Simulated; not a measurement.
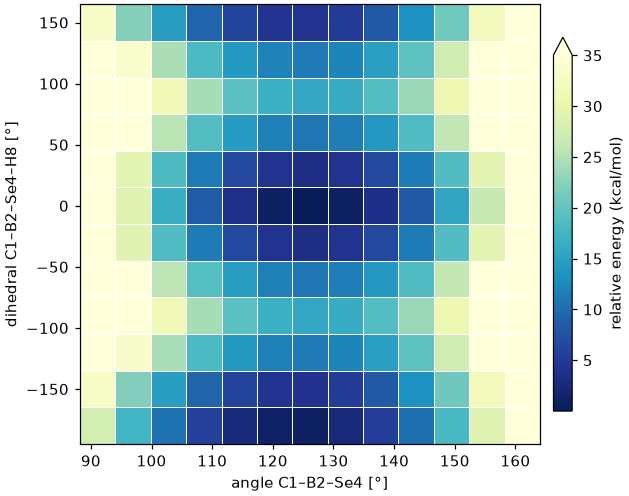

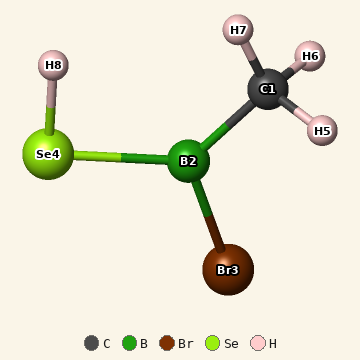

Energy landscape of CH4BBrSe, SMILES CB([SeH])Br. 
- The first coordinate is: angle C1–B2–Se4; the second: dihedral C1–B2–Se4–H8.
- Nothing is relaxed (all other coordinates rigid).
- The grid has 13 × 12 points.
- Points are written as (first, second).
- All energies are given in kcal/mol relative to the relaxed molecule at the same level.
- Energies and slopes of some neighbouring points disagree (a jump in structure or state, or too coarse a mesh).
- Computed with RKS PBE-D4/def2-TZVP.

Drawn: one coloured cell a grid point, one colour for all values above the top of the scale. The second picture is the structure at the lowest point.

Q: Describe this landscape.

A: The lowest grid point is at (126.1°, 0°), 0.0 kcal/mol from the relaxed molecule at the same level. Some other grid points that lie below all their computed neighbours, which need not make them true minima: (126.1°, −180°) (0.9 kcal/mol higher). The highest grid point, (161.1°, 90°), lies 57.9 kcal/mol above the lowest.

The input of one point:

```yaml
crystal:
  periodic: [false, false, false]
  atoms:
    - { symbol: C, position_ang: [0.027704, 0.927852, -0.014052] }
    - { symbol: B, position_ang: [0.511716, -0.55434, -0.071283] }
    - { symbol: Br, position_ang: [2.394106, -0.93701, -0.342601] }
    - { symbol: Se, position_ang: [-0.603595, -2.126057, 0.109004] }
    - { symbol: H, position_ang: [0.542858, 1.459075, 0.803343] }
    - { symbol: H, position_ang: [0.314128, 1.455153, -0.938734] }
    - { symbol: H, position_ang: [-1.055212, 1.039216, 0.128973] }
    - { symbol: H, position_ang: [-1.872233, -1.376612, 0.289447] }
basis:
  gaussian: { orbitals: def2-TZVP }
hamiltonian:
  xc: pbe
  dispersion: d4
output:
  forces: true
```

The whole map (156 points run) took 35 min on 1 thread of Arm Neoverse N1 (shared host).
